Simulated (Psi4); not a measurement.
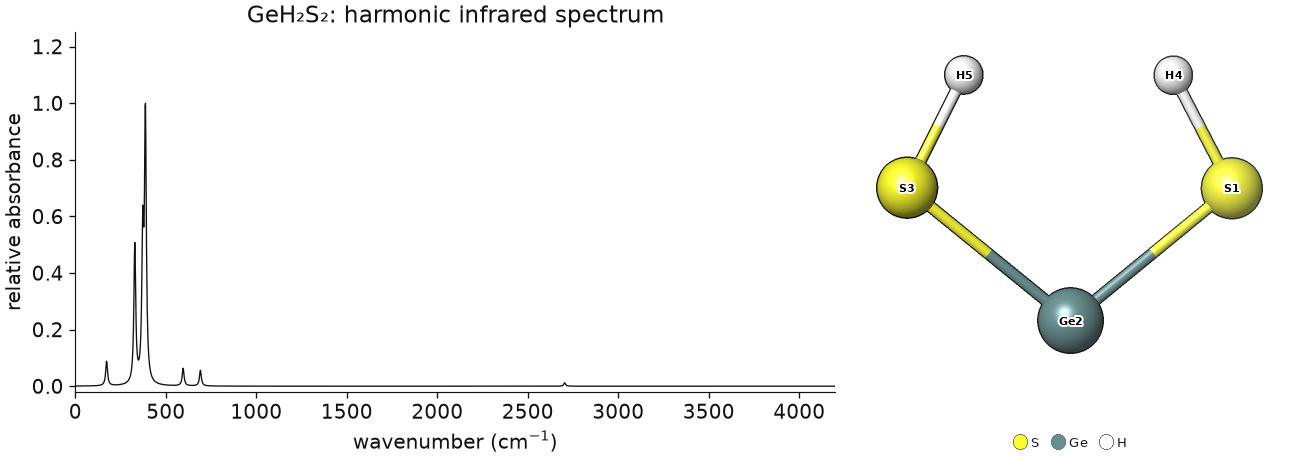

Infrared spectrum of GeH₂S₂, SMILES [SH][Ge][SH], singlet. Unscaled harmonic wavenumbers and double-harmonic intensities, PBE0/def2-TZVP (dispersion D4) in Psi4, at a geometry relaxed at this level, isolated molecule. Modes within 2 cm⁻¹ of each other count as one line, with their intensities summed. Lorentzian lines of 12 cm⁻¹ full width. Close modes add up in the curve.

Which lines are the most intense?

387.1 cm⁻¹ (65.8 km/mol), 372.5 cm⁻¹ (34.7 km/mol) and 328.5 cm⁻¹ (34.3 km/mol).

Which is the highest mode?

2703.9 cm⁻¹ (0.8 km/mol).

List the modes.

| cm⁻¹ | km/mol |
| --- | --- |
| 172.8 | 6.2 |
| 237.2 | 0.0 |
| 328.5 | 34.3 |
| 372.5 | 34.7 |
| 387.1 | 65.8 |
| 595.6 | 4.3 |
| 691.0 | 3.9 |
| 2703.9 (×2) | 0.8 |

Note: closed-shell singlet; other spin states weren't compared here.

Time and hardware: the Psi4 run behind this (5 atoms in its input) needed 7.7 min of wall time on 2 threads of Intel Xeon at 2.5 GHz (Skylake/Cascade Lake). The host was shared, so the time is rough.
